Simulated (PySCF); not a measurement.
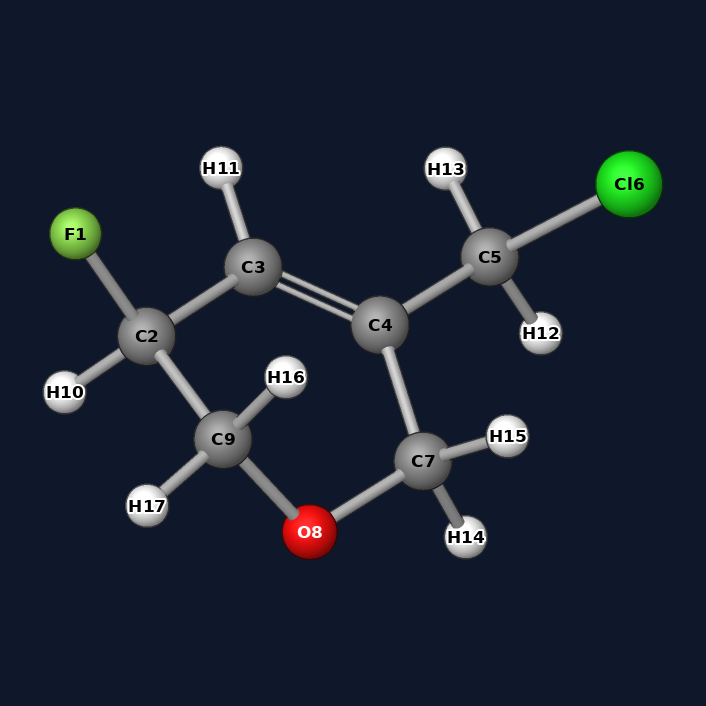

The questions are on isotropic NMR shieldings of the C atoms. The computed structure is the end point of a GFN2-xTB optimisation. No frequency run is at hand to confirm it as a minimum. Method: GIAO PBE0/pcSseg-1 NMR shielding, non-relativistic, gas phase (PySCF 2.14.0).

Give the isotropic NMR shieldings of the C atoms atom by atom.

| atom | σ (ppm) |
| --- | --- |
| C2 | 100.8 |
| C3 | 51.2 |
| C4 | 40.8 |
| C5 | 135.7 |
| C7 | 116.7 |
| C9 | 116.9 |

The PBE0/pcSseg-1 NMR shielding run behind this (17 atoms in its input) took 38 s (wall time) on one thread of Arm Neoverse V2, with a peak memory of 0.88 GiB. The host was shared with other jobs.
